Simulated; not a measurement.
**Geometry relaxation of ScAl₉ (part 1 of 3)**

The run: geometry relaxation of ScAl₉ (disordered cell, 20 atoms in the cell). Method and program: DFT PBE, scalar-relativistic, plane waves, PAW, no spin polarisation.

It belongs to a series of runs on one base structure; here: the last frame of the dynamics, relaxed further on a centred mesh. Figures and captions count atoms from 1; the log counts them from 0 in places.

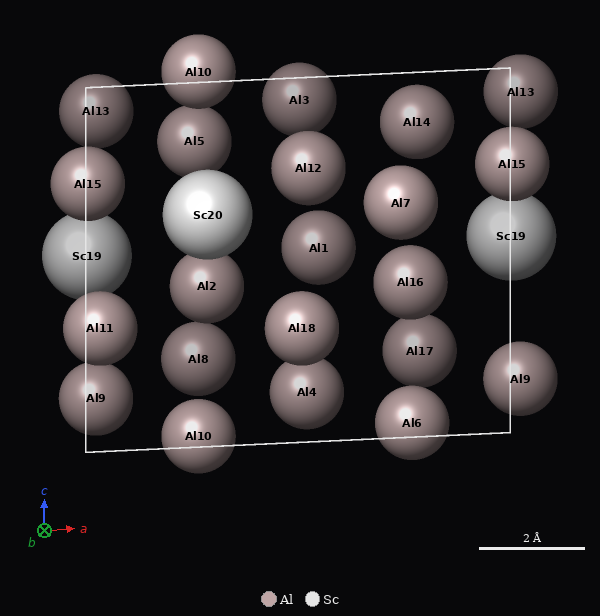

**Figure 1.** The input geometry (spheres-only view of the cell of the calculation, along the b axis; atoms are numbered from 1 in the order of the input). An atom can appear more than once, as a periodic image.

### The input
```yaml
crystal:
  lattice:
    - [8.1306496905, 0.0561536118, 0.1831356608]
    - [0.0444354631, 6.1411777358, -0.1006002317]
    - [0.165587504, -0.0988509101, 6.9790559029]
  atoms:
    - { symbol: Al, position: [0.5480903774, 0.7424674754, 0.5320083506] }
    - { symbol: Al, position: [0.2850920431, 0.4692002795, 0.4403578499] }
    - { symbol: Al, position: [0.5029033549, 0.9429434164, 0.9397377009] }
    - { symbol: Al, position: [0.5205339658, 0.5544833657, 0.1369449664] }
    - { symbol: Al, position: [0.2555417352, 0.6415782541, 0.8387832699] }
    - { symbol: Al, position: [0.7686386671, 0.24983135, 0.0392377873] }
    - { symbol: Al, position: [0.7420156786, 0.0620245029, 0.6448880816] }
    - { symbol: Al, position: [0.2647285036, 0.8450954332, 0.2423399314] }
    - { symbol: Al, position: [0.0236761008, 0.5503512889, 0.1465319299] }
    - { symbol: Al, position: [0.265297246, 0.2538838331, 0.0298550885] }
    - { symbol: Al, position: [0.0337451488, 0.1628690966, 0.3379362485] }
    - { symbol: Al, position: [0.5243639412, 0.3766394747, 0.7512551903] }
    - { symbol: Al, position: [0.0244306018, 0.9591461091, 0.9340146884] }
    - { symbol: Al, position: [0.7801124203, 0.6593218134, 0.8639109717] }
    - { symbol: Al, position: [0.00435972, 0.3354224046, 0.7364281561] }
    - { symbol: Al, position: [0.7647341202, 0.4270668453, 0.4246794528] }
    - { symbol: Al, position: [0.7862185007, 0.8617073896, 0.2365785518] }
    - { symbol: Al, position: [0.5089259125, 0.1449487694, 0.3123784899] }
    - { symbol: Sc, position: [0.0023616672, 0.7520351725, 0.5396713519] }
    - { symbol: Sc, position: [0.2866574613, 0.0517341701, 0.6364847309] }
  symmetry: { detect: false }
basis:
  ecutwfc: 420
kpoints:
  mp_grid: { grid: [3, 4, 3] }
hamiltonian:
  xc: pbe
scf:
  occupations: { method: gaussian, width: 0.1 }
  lower_state_search: "off"
output:
  forces: true
  stress: true
  eigenvalues: true
relax:
  adjacent_minimum: "off"
  f_tol: 0.04
  max_steps: 25
  cell: { stress_tol: 0.3 }
```

Hardware: 2 threads of Intel Xeon @ 2.50GHz (Skylake/Cascade Lake), 189 GiB of memory available, shared host.

Run as:
```bash
dft run input.yaml --threads 2 --pin off --max-ram 5120MiB --backend cpu --events-out ev --progress --plain --runs-dir out
```

### What the program printed
```
Engine: dft, x86_64-unknown-linux-gnu
Pseudopotentials: kind: paw
Pseudopotential: Al, paw, valence charge 3, recommended cutoff 420 eV (normal), Al.paw
Pseudopotential: Sc, paw, valence charge 11, recommended cutoff 420 eV (normal), Sc.paw
Functional definition: PBE
  parameter kappa = 0.804
  parameter beta = 0.06672455060314922
  exchange = pbe_x(kappa = kappa, mu = beta*pi^2/3)
  correlation = pbe_c(beta = beta)
Crystal: 20 atoms, lattice volume = 348.190 Å³
Basis set: ecut = 420 eV, 6789 PW (Γ), exchange–correlation on 120×90×96 points (8 copies of the dense FFT grid, shifted against one another)
Bands: 58, of which v1, the nominal top of the filled ones, is band 38 counted from 1 (37 counted from 0)
Symmetry: 1 space group operations
k-points: 19 of 36 (time reversal used)
Non-local potential: Al, projectors of the file, l = 0: 2, l = 1: 2, l = 2: 1
Non-local potential: Sc, projectors of the file, l = 0: 3, l = 1: 2, l = 2: 3, l = 3: 1
PAW form: soft (Blöchl's): semilocal exchange-correlation on the pseudo side does not see the compensation charge
PAW one-centre angular grid: Al, 110 points (default); XC on 64 Gauss nodes
PAW one-centre angular grid: Sc, 590 points (default); XC on 64 Gauss nodes
Initial density: superposition of atomic densities (neutral atoms: chi_scale 0, normalization atom), corrected by the library's trained network
Initial wavefunctions: pseudopotential atomic-orbital guess
Functional: x = pbe(κ = 0.804, μ = 0.2195149727645171), c = pbe(β = 0.06672455060314922)
SCF iter   1: F=—  HF=-13948.205971 eV  |F-HF|=—  |Δ(HF+E_count)|=         —  Δρ=2.48e-3  dr2=7.97e-2  ethr=1.77e-3  ⟨swp⟩=7.0  Hψ=5520  notcnv=0  defer=2
preconditioner: auto → Kerker (q_TF=auto, 2.117 Å⁻¹)  [metal: Δε(μ)=0.020 eV  Ē_g=5.932 eV  σ=0.100 eV  W_gap=0.11  n_scr=54 (ndim 8)  ℏωp=15.4 eV  f_vac=0.000  D(μ)=10.09/eV (n_scr^D=72)]
SCF iter   2: F=—  HF=-13948.199038 eV  |F-HF|=—  |Δ(HF+E_count)|=   6.93e-3  Δρ=1.47e-3  dr2=2.88e-2  ethr=1.05e-4  ⟨swp⟩=1.0  Hψ=1273  notcnv=0  defer=2
SCF iter   3: F=—  HF=-13948.195362 eV  |F-HF|=—  |Δ(HF+E_count)|=   3.68e-3  Δρ=2.86e-4  dr2=1.01e-3  ethr=3.79e-5  ⟨swp⟩=2.0  Hψ=1191  notcnv=0  defer=2
SCF iter   4: F=—  HF=-13948.195265 eV  |F-HF|=—  |Δ(HF+E_count)|=   9.70e-5  Δρ=9.22e-5  dr2=9.24e-5  ethr=1.33e-6  ⟨swp⟩=2.3  Hψ=1090  notcnv=0  defer=2
SCF iter   5: F=—  HF=-13948.195290 eV  |F-HF|=—  |Δ(HF+E_count)|=   2.51e-5  Δρ=1.63e-5  dr2=1.83e-6  ethr=1.22e-7  ⟨swp⟩=2.5  Hψ=1161  notcnv=0  defer=2
SCF iter   6: F=-13948.195289 eV  HF=-13948.195289 eV  |F-HF|=7.45e-8  |Δ(HF+E_count)|=   2.03e-7  Δρ=3.83e-6  dr2=9.53e-8  ethr=1.32e-10  ⟨swp⟩=9.6  Hψ=5488  notcnv=0
SCF 1 converged in 6 iterations: F = -13948.195289 eV  dr2 = 9.53e-8
  greatest PAW one-centre occupation: 0.998 electrons in one spin orbital (limit 2), on the Sc atom at site 19 (counted from 0), in its partial waves of l = 0
relax step   1: F+E_penalty+E_count = -13948.19528938 eV  Δ(F+E_penalty+E_count) = +0.000e0 eV  max|allowed force component| = 1.894e-1 eV/Å  Δτ_max = 0.0000 Å  P = +0.094 GPa  Ω = 348.190 Å³  (6 SCF iters, dr2 threshold 1.00e-7 eV, accepted)
Crystal: 20 atoms, lattice volume = 343.596 Å³
Basis set: ecut = 420 eV, 6721 PW (Γ), exchange–correlation on 120×90×96 points (8 copies of the dense FFT grid, shifted against one another)
Initial density: handed on by an earlier stage of this run
Initial wavefunctions: those handed on with the density
iter 1 solved again at ethr=1.77e-4 eV; its pass at ethr=3.10e-3 eV (dr2=1.34e-1 eV) is discarded
SCF iter   1: F=—  HF=-13948.395786 eV  |F-HF|=—  |Δ(HF+E_count)|=         —  Δρ=3.56e-3  dr2=1.34e-1  ethr=1.77e-4  ⟨swp⟩=1.1  Hψ=6718  notcnv=0
preconditioner: auto → Kerker (q_TF=auto, 2.122 Å⁻¹)  [metal: Δε(μ)=0.028 eV  Ē_g=5.979 eV  σ=0.100 eV  W_gap=0.15  n_scr=54 (ndim 8)  ℏωp=15.5 eV  f_vac=0.000  D(μ)=10.51/eV (n_scr^D=78)]
SCF iter   2: F=—  HF=-13948.380681 eV  |F-HF|=—  |Δ(HF+E_count)|=   1.51e-2  Δρ=2.14e-3  dr2=4.42e-2  ethr=1.77e-4  ⟨swp⟩=1.0  Hψ=1102  notcnv=0
SCF iter   3: F=—  HF=-13948.373280 eV  |F-HF|=—  |Δ(HF+E_count)|=   7.40e-3  Δρ=2.21e-4  dr2=2.29e-4  ethr=5.82e-5  ⟨swp⟩=2.7  Hψ=1519  notcnv=0
SCF iter   4: F=—  HF=-13948.373305 eV  |F-HF|=—  |Δ(HF+E_count)|=   2.52e-5  Δρ=4.00e-5  dr2=7.09e-6  ethr=3.01e-7  ⟨swp⟩=2.6  Hψ=1783  notcnv=0
iter 5 did not close the SCF: its close was put off for the readings that it lacked (scf_convergence_deferred on its scf_iter line)
SCF iter   5: F=-13948.373304 eV  HF=-13948.373304 eV  |F-HF|=1.59e-7  |Δ(HF+E_count)|=   1.12e-6  Δρ=8.38e-6  dr2=2.55e-7  ethr=9.33e-9  ⟨swp⟩=2.3  Hψ=1787  notcnv=0
SCF iter   6: F=-13948.373304 eV  HF=-13948.373304 eV  |F-HF|=1.49e-8  |Δ(HF+E_count)|=   5.29e-8  Δρ=2.10e-6  dr2=2.06e-8  ethr=3.35e-10  ⟨swp⟩=5.9  Hψ=4277  notcnv=0
SCF 2 converged in 6 iterations: F = -13948.373304 eV  dr2 = 2.06e-8
relax step   2: F+E_penalty+E_count = -13948.37330424 eV  Δ(F+E_penalty+E_count) = -1.780e-1 eV  max|allowed force component| = 1.989e-1 eV/Å  Δτ_max = 0.0626 Å  P = +0.719 GPa  Ω = 343.596 Å³  energy of the carried Pulay correction = +1.622e-3 eV  (6 SCF iters, dr2 threshold 2.00e-6 eV, accepted)
Crystal: 20 atoms, lattice volume = 344.491 Å³
Basis set: ecut = 420 eV, 6759 PW (Γ), exchange–correlation on 120×90×96 points (8 copies of the dense FFT grid, shifted against one another)
iter 1 solved again at ethr=5.80e-5 eV; its pass at ethr=3.10e-3 eV (dr2=4.41e-2 eV) is discarded
SCF iter   1: F=—  HF=-13948.470947 eV  |F-HF|=—  |Δ(HF+E_count)|=         —  Δρ=1.98e-3  dr2=4.40e-2  ethr=5.80e-5  ⟨swp⟩=1.2  Hψ=5704  notcnv=0
preconditioner: auto → Kerker (q_TF=auto, 2.121 Å⁻¹)  [metal: Δε(μ)=0.026 eV  Ē_g=5.954 eV  σ=0.100 eV  W_gap=0.14  n_scr=54 (ndim 8)  ℏωp=15.5 eV  f_vac=0.000  D(μ)=9.15/eV (n_scr^D=60)]
SCF iter   2: F=—  HF=-13948.465657 eV  |F-HF|=—  |Δ(HF+E_count)|=   5.29e-3  Δρ=1.17e-3  dr2=1.47e-2  ethr=5.79e-5  ⟨swp⟩=1.0  Hψ=1102  notcnv=0
SCF iter   3: F=—  HF=-13948.463140 eV  |F-HF|=—  |Δ(HF+E_count)|=   2.52e-3  Δρ=1.24e-4  dr2=5.81e-5  ethr=1.93e-5  ⟨swp⟩=2.5  Hψ=1426  notcnv=0
SCF iter   4: F=—  HF=-13948.463104 eV  |F-HF|=—  |Δ(HF+E_count)|=   3.65e-5  Δρ=2.38e-5  dr2=2.08e-6  ethr=7.64e-8  ⟨swp⟩=2.5  Hψ=1794  notcnv=0
iter 5 did not close the SCF: its close was put off for the readings that it lacked (scf_convergence_deferred on its scf_iter line)
SCF iter   5: F=-13948.463103 eV  HF=-13948.463103 eV  |F-HF|=7.06e-8  |Δ(HF+E_count)|=   3.58e-7  Δρ=4.96e-6  dr2=9.34e-8  ethr=2.74e-9  ⟨swp⟩=2.8  Hψ=1883  notcnv=0
SCF iter   6: F=-13948.463103 eV  HF=-13948.463103 eV  |F-HF|=3.31e-9  |Δ(HF+E_count)|=   2.45e-8  Δρ=1.02e-6  dr2=4.92e-9  ethr=1.23e-10  ⟨swp⟩=4.4  Hψ=4100  notcnv=0
SCF 3 converged in 6 iterations: F = -13948.463103 eV  dr2 = 4.92e-9
relax step   3: F+E_penalty+E_count = -13948.46310342 eV  Δ(F+E_penalty+E_count) = -8.980e-2 eV  max|allowed force component| = 1.258e-1 eV/Å  Δτ_max = 0.0412 Å  P = +0.293 GPa  Ω = 344.491 Å³  energy of the carried Pulay correction = +1.305e-3 eV  (6 SCF iters, dr2 threshold 2.00e-6 eV, accepted)
Crystal: 20 atoms, lattice volume = 346.467 Å³
Basis set: ecut = 420 eV, 6805 PW (Γ), exchange–correlation on 120×90×96 points (8 copies of the dense FFT grid, shifted against one another)
iter 1 solved again at ethr=1.69e-4 eV; its pass at ethr=3.10e-3 eV (dr2=1.28e-1 eV) is discarded
SCF iter   1: F=—  HF=-13948.524275 eV  |F-HF|=—  |Δ(HF+E_count)|=         —  Δρ=3.67e-3  dr2=1.17e-1  ethr=1.69e-4  ⟨swp⟩=1.0  Hψ=6181  notcnv=0
preconditioner: auto → Kerker (q_TF=auto, 2.119 Å⁻¹)  [metal: Δε(μ)=0.014 eV  Ē_g=5.924 eV  σ=0.100 eV  W_gap=0.08  n_scr=54 (ndim 8)  ℏωp=15.5 eV  f_vac=0.000  D(μ)=8.59/eV (n_scr^D=54)]
SCF iter   2: F=—  HF=-13948.511987 eV  |F-HF|=—  |Δ(HF+E_count)|=   1.23e-2  Δρ=2.19e-3  dr2=3.68e-2  ethr=1.53e-4  ⟨swp⟩=1.0  Hψ=1102  notcnv=0
SCF iter   3: F=—  HF=-13948.506325 eV  |F-HF|=—  |Δ(HF+E_count)|=   5.66e-3  Δρ=2.56e-4  dr2=2.50e-4  ethr=4.84e-5  ⟨swp⟩=2.3  Hψ=1531  notcnv=0
SCF iter   4: F=—  HF=-13948.506324 eV  |F-HF|=—  |Δ(HF+E_count)|=   1.01e-6  Δρ=4.07e-5  dr2=5.96e-6  ethr=3.29e-7  ⟨swp⟩=1.4  Hψ=1235  notcnv=0
iter 5 did not close the SCF: its close was put off for the readings that it lacked (scf_convergence_deferred on its scf_iter line)
SCF iter   5: F=-13948.506323 eV  HF=-13948.506323 eV  |F-HF|=1.71e-7  |Δ(HF+E_count)|=   9.93e-7  Δρ=7.02e-6  dr2=2.50e-7  ethr=7.84e-9  ⟨swp⟩=2.1  Hψ=1720  notcnv=0
SCF iter   6: F=-13948.506323 eV  HF=-13948.506323 eV  |F-HF|=5.83e-9  |Δ(HF+E_count)|=   5.09e-8  Δρ=1.59e-6  dr2=9.51e-9  ethr=3.29e-10  ⟨swp⟩=5.8  Hψ=4160  notcnv=0
SCF 4 converged in 6 iterations: F = -13948.506323 eV  dr2 = 9.51e-9
  greatest PAW one-centre occupation: 0.998 electrons in one spin orbital (limit 2), on the Sc atom at site 18 (counted from 0), in its partial waves of l = 0
relax step   4: F+E_penalty+E_count = -13948.50632317 eV  Δ(F+E_penalty+E_count) = -4.322e-2 eV  max|allowed force component| = 1.320e-1 eV/Å  Δτ_max = 0.1025 Å  P = -0.278 GPa  Ω = 346.467 Å³  energy of the carried Pulay correction = +6.060e-4 eV  (6 SCF iters, dr2 threshold 1.46e-6 eV, accepted)
Crystal: 20 atoms, lattice volume = 345.246 Å³
Basis set: ecut = 420 eV, 6775 PW (Γ), exchange–correlation on 120×90×96 points (8 copies of the dense FFT grid, shifted against one another)
iter 1 solved again at ethr=2.69e-5 eV; its pass at ethr=3.10e-3 eV (dr2=2.05e-2 eV) is discarded
SCF iter   1: F=—  HF=-13948.522660 eV  |F-HF|=—  |Δ(HF+E_count)|=         —  Δρ=1.57e-3  dr2=2.21e-2  ethr=2.69e-5  ⟨swp⟩=1.4  Hψ=5420  notcnv=0
preconditioner: auto → Kerker (q_TF=auto, 2.120 Å⁻¹)  [metal: Δε(μ)=0.002 eV  Ē_g=5.957 eV  σ=0.100 eV  W_gap=0.01  n_scr=56 (ndim 8)  ℏωp=15.5 eV  f_vac=0.000  D(μ)=8.42/eV (n_scr^D=52)]
SCF iter   2: F=—  HF=-13948.520261 eV  |F-HF|=—  |Δ(HF+E_count)|=   2.40e-3  Δρ=9.29e-4  dr2=6.76e-3  ethr=2.69e-5  ⟨swp⟩=1.0  Hψ=1102  notcnv=0
SCF iter   3: F=—  HF=-13948.519183 eV  |F-HF|=—  |Δ(HF+E_count)|=   1.08e-3  Δρ=1.20e-4  dr2=6.10e-5  ethr=8.90e-6  ⟨swp⟩=2.2  Hψ=1532  notcnv=0
SCF iter   4: F=—  HF=-13948.519122 eV  |F-HF|=—  |Δ(HF+E_count)|=   6.15e-5  Δρ=1.75e-5  dr2=1.14e-6  ethr=8.03e-8  ⟨swp⟩=2.1  Hψ=1679  notcnv=0
iter 5 did not close the SCF: its close was put off for the readings that it lacked (scf_convergence_deferred on its scf_iter line)
SCF iter   5: F=-13948.519121 eV  HF=-13948.519121 eV  |F-HF|=2.92e-8  |Δ(HF+E_count)|=   2.00e-7  Δρ=3.01e-6  dr2=4.45e-8  ethr=1.50e-9  ⟨swp⟩=2.1  Hψ=1803  notcnv=0
SCF iter   6: F=-13948.519121 eV  HF=-13948.519121 eV  |F-HF|=1.66e-9  |Δ(HF+E_count)|=   1.01e-8  Δρ=7.83e-7  dr2=2.22e-9  ethr=5.85e-11  ⟨swp⟩=4.7  Hψ=3960  notcnv=0
SCF 5 converged in 6 iterations: F = -13948.519121 eV  dr2 = 2.22e-9
relax step   5: F+E_penalty+E_count = -13948.51912140 eV  Δ(F+E_penalty+E_count) = -1.280e-2 eV  max|allowed force component| = 5.365e-2 eV/Å  Δτ_max = 0.0477 Å  P = +0.014 GPa  Ω = 345.246 Å³  energy of the carried Pulay correction = +1.037e-3 eV  (6 SCF iters, dr2 threshold 1.09e-6 eV, accepted)
Crystal: 20 atoms, lattice volume = 345.222 Å³
Basis set: ecut = 420 eV, 6771 PW (Γ), exchange–correlation on 120×90×96 points (8 copies of the dense FFT grid, shifted against one another)
iter 1 solved again at ethr=1.00e-5 eV; its pass at ethr=3.10e-3 eV (dr2=7.60e-3 eV) is discarded
SCF iter   1: F=—  HF=-13948.523385 eV  |F-HF|=—  |Δ(HF+E_count)|=         —  Δρ=8.68e-4  dr2=7.97e-3  ethr=1.00e-5  ⟨swp⟩=2.1  Hψ=4753  notcnv=0
preconditioner: auto → Kerker (q_TF=auto, 2.120 Å⁻¹)  [metal: Δε(μ)=0.012 eV  Ē_g=5.946 eV  σ=0.100 eV  W_gap=0.07  n_scr=56 (ndim 8)  ℏωp=15.5 eV  f_vac=0.000  D(μ)=8.64/eV (n_scr^D=56)]
SCF iter   2: F=—  HF=-13948.522382 eV  |F-HF|=—  |Δ(HF+E_count)|=   1.00e-3  Δρ=5.19e-4  dr2=2.70e-3  ethr=1.00e-5  ⟨swp⟩=1.0  Hψ=1102  notcnv=0
SCF iter   3: F=—  HF=-13948.521872 eV  |F-HF|=—  |Δ(HF+E_count)|=   5.09e-4  Δρ=5.40e-5  dr2=1.38e-5  ethr=3.55e-6  ⟨swp⟩=2.3  Hψ=1456  notcnv=0
SCF iter   4: F=—  HF=-13948.521820 eV  |F-HF|=—  |Δ(HF+E_count)|=   5.27e-5  Δρ=1.34e-5  dr2=6.45e-7  ethr=1.81e-8  ⟨swp⟩=2.3  Hψ=1690  notcnv=0
iter 5 did not close the SCF: its close was put off for the readings that it lacked (scf_convergence_deferred on its scf_iter line)
SCF iter   5: F=-13948.521820 eV  HF=-13948.521820 eV  |F-HF|=1.40e-8  |Δ(HF+E_count)|=   7.10e-8  Δρ=2.33e-6  dr2=1.96e-8  ethr=8.48e-10  ⟨swp⟩=2.3  Hψ=1796  notcnv=0
SCF iter   6: F=-13948.521820 eV  HF=-13948.521820 eV  |F-HF|=1.06e-9  |Δ(HF+E_count)|=   5.84e-9  Δρ=5.55e-7  dr2=1.44e-9  ethr=2.58e-11  ⟨swp⟩=4.5  Hψ=4018  notcnv=0
SCF 6 converged in 6 iterations: F = -13948.521820 eV  dr2 = 1.44e-9
relax step   6: F+E_penalty+E_count = -13948.52181955 eV  Δ(F+E_penalty+E_count) = -2.698e-3 eV  max|allowed force component| = 6.355e-2 eV/Å  Δτ_max = 0.0282 Å  P = -0.040 GPa  Ω = 345.222 Å³  energy of the carried Pulay correction = +1.046e-3 eV  (6 SCF iters, dr2 threshold 1.80e-7 eV, accepted)
Crystal: 20 atoms, lattice volume = 345.051 Å³
Basis set: ecut = 420 eV, 6773 PW (Γ), exchange–correlation on 120×90×96 points (8 copies of the dense FFT grid, shifted against one another)
iter 1 solved again at ethr=1.67e-6 eV; its pass at ethr=3.10e-3 eV (dr2=1.27e-3 eV) is discarded
SCF iter   1: F=—  HF=-13948.524199 eV  |F-HF|=—  |Δ(HF+E_count)|=         —  Δρ=3.62e-4  dr2=1.38e-3  ethr=1.67e-6  ⟨swp⟩=2.0  Hψ=4738  notcnv=0
preconditioner: auto → Kerker (q_TF=auto, 2.120 Å⁻¹)  [metal: Δε(μ)=0.009 eV  Ē_g=5.952 eV  σ=0.100 eV  W_gap=0.05  n_scr=56 (ndim 8)  ℏωp=15.5 eV  f_vac=0.000  D(μ)=8.45/eV (n_scr^D=52)]
SCF iter   2: F=—  HF=-13948.524019 eV  |F-HF|=—  |Δ(HF+E_count)|=   1.80e-4  Δρ=2.15e-4  dr2=4.69e-4  ethr=1.67e-6  ⟨swp⟩=1.0  Hψ=1102  notcnv=0
SCF iter   3: F=—  HF=-13948.523927 eV  |F-HF|=—  |Δ(HF+E_count)|=   9.17e-5  Δρ=2.08e-5  dr2=2.14e-6  ethr=6.16e-7  ⟨swp⟩=2.3  Hψ=1447  notcnv=0
SCF iter   4: F=—  HF=-13948.523879 eV  |F-HF|=—  |Δ(HF+E_count)|=   4.84e-5  Δρ=6.05e-6  dr2=1.34e-7  ethr=2.82e-9  ⟨swp⟩=2.1  Hψ=1694  notcnv=0
iter 5 did not close the SCF: its close was put off for the readings that it lacked (scf_convergence_deferred on its scf_iter line)
SCF iter   5: F=-13948.523878 eV  HF=-13948.523878 eV  |F-HF|=3.67e-9  |Δ(HF+E_count)|=   1.53e-8  Δρ=1.29e-6  dr2=5.17e-9  ethr=1.77e-10  ⟨swp⟩=3.0  Hψ=1799  notcnv=0
SCF iter   6: F=-13948.523878 eV  HF=-13948.523878 eV  |F-HF|=2.27e-10  |Δ(HF+E_count)|=   1.70e-9  Δρ=2.82e-7  dr2=3.15e-10  ethr=6.80e-12  ⟨swp⟩=3.2  Hψ=3550  notcnv=0
SCF 7 converged in 6 iterations: F = -13948.523878 eV  dr2 = 3.15e-10
relax step   7: F+E_penalty+E_count = -13948.52387849 eV  Δ(F+E_penalty+E_count) = -2.059e-3 eV  max|allowed force component| = 4.796e-3 eV/Å  Δτ_max = 0.0115 Å  P = +0.011 GPa  Ω = 345.051 Å³  energy of the carried Pulay correction = +1.106e-3 eV  (6 SCF iters, dr2 threshold 2.52e-7 eV, accepted)
Basis set: ecut = 420 eV, 6773 PW (Γ), exchange–correlation on 120×90×90 points (8 copies of the dense FFT grid, shifted against one another)
Initial wavefunctions: pseudopotential atomic-orbital guess (no wavefunctions were taken with the density)
iter 1 solved again at ethr=7.46e-7 eV; its pass at ethr=3.10e-3 eV (dr2=5.67e-4 eV) is discarded
SCF iter   1: F=—  HF=-13948.526975 eV  |F-HF|=—  |Δ(HF+E_count)|=         —  Δρ=5.57e-5  dr2=1.07e-6  ethr=7.46e-7  ⟨swp⟩=2.6  Hψ=7712  notcnv=0
eigensolver tolerance schedule: the retry pair's looser diagonalisation over-reported the residual by 526.62 of it (diagonalisation noise at 0.15 of the residual, at the tolerance the schedule requests for it); recorded, not acted on — ethr = c·dr2/N_el stays at c = 1.0e-1
preconditioner: auto → Kerker (q_TF=auto, 2.120 Å⁻¹)  [metal: Δε(μ)=0.009 eV  Ē_g=5.951 eV  σ=0.100 eV  W_gap=0.05  n_scr=56 (ndim 8)  ℏωp=15.5 eV  f_vac=0.000  D(μ)=8.47/eV (n_scr^D=52)]
SCF iter   2: F=—  HF=-13948.526954 eV  |F-HF|=—  |Δ(HF+E_count)|=   2.10e-5  Δρ=2.90e-5  dr2=2.82e-7  ethr=1.41e-9  ⟨swp⟩=2.0  Hψ=1688  notcnv=0
iter 3 did not close the SCF: its close was put off for the readings that it lacked (scf_convergence_deferred on its scf_iter line)
SCF iter   3: F=-13948.526957 eV  HF=-13948.526957 eV  |F-HF|=8.09e-9  |Δ(HF+E_count)|=   2.79e-6  Δρ=1.84e-6  dr2=3.78e-9  ethr=3.71e-10  ⟨swp⟩=2.0  Hψ=1771  notcnv=0
iter 4 did not close the SCF: its close was put off for the readings that it lacked (scf_convergence_deferred on its scf_iter line)
SCF iter   4: F=-13948.526957 eV  HF=-13948.526957 eV  |F-HF|=9.46e-11  |Δ(HF+E_count)|=   8.89e-9  Δρ=5.01e-7  dr2=6.48e-10  ethr=4.97e-12  ⟨swp⟩=2.0  Hψ=1778  notcnv=0
iter 5 did not close the SCF: its close was put off for the readings that it lacked (scf_convergence_deferred on its scf_iter line)
SCF iter   5: F=-13948.526957 eV  HF=-13948.526957 eV  |F-HF|=9.09e-12  |Δ(HF+E_count)|=  2.75e-10  Δρ=6.47e-8  dr2=1.52e-11  ethr=1.00e-12  ⟨swp⟩=2.0  Hψ=1673  notcnv=0
SCF iter   6: F=-13948.526957 eV  HF=-13948.526957 eV  |F-HF|=3.64e-12  |Δ(HF+E_count)|=  1.82e-12  Δρ=1.07e-8  dr2=4.27e-13  ethr=1.00e-12  ⟨swp⟩=3.3  Hψ=2831  notcnv=0
SCF 8 converged in 6 iterations: F = -13948.526957 eV  dr2 = 4.27e-13
relax step   8: F+E_penalty+E_count = -13948.52695688 eV  Δ(F+E_penalty+E_count) = -3.078e-3 eV  max|allowed force component| = 4.864e-3 eV/Å  Δτ_max = 0.0000 Å  P = +0.024 GPa  Ω = 345.051 Å³  stress off target by 3.74e-2 GPa  SCF on the basis re-selected at this cell (its energy is not comparable with the rows above)  (6 SCF iters)
```

The PBE cell relaxation behind this (20 atoms in its input) needed 4.9 min on 2 threads of Intel Xeon at 2.5 GHz (Skylake/Cascade Lake). The machine was shared, so the time is rough. The program was a development build.
